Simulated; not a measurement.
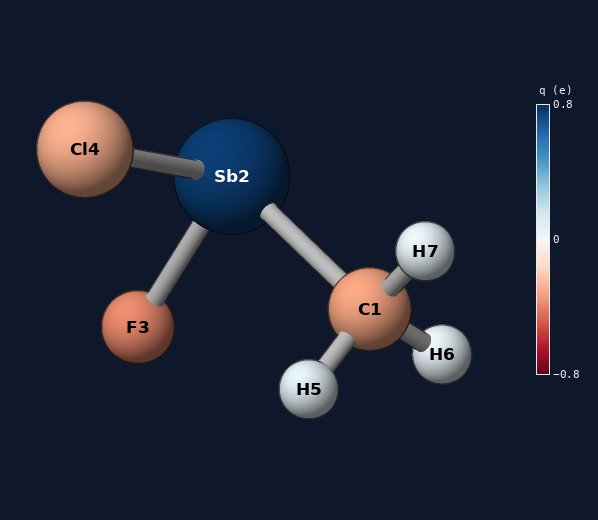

Atoms are coloured by their Mulliken charges. The computed structure is the end point of a PBE-D4/def2-SVP optimisation. No frequency run is at hand to confirm it as a minimum. Level of theory: RKS PBE-D4/def2-SVP, core potentials on Sb.

Which atom carries the highest charge (most positive or least negative)?

Answer. Sb2 (0.76 e).

And the lowest?

Answer. F3 (−0.38 e).

Give the Mulliken charges atom by atom.

```
atom  value (e)
  C1      −0.32
 Sb2       0.76
  F3      −0.38
 Cl4      −0.30
  H5       0.09
  H6       0.08
  H7       0.08
```

Mulliken values depend strongly on the basis set and can even reverse the polarity of a bond.

Time and hardware: the run behind this (7 atoms in its input) needed 17 s of wall time on 2 threads (processor not recorded). The program was a development build.
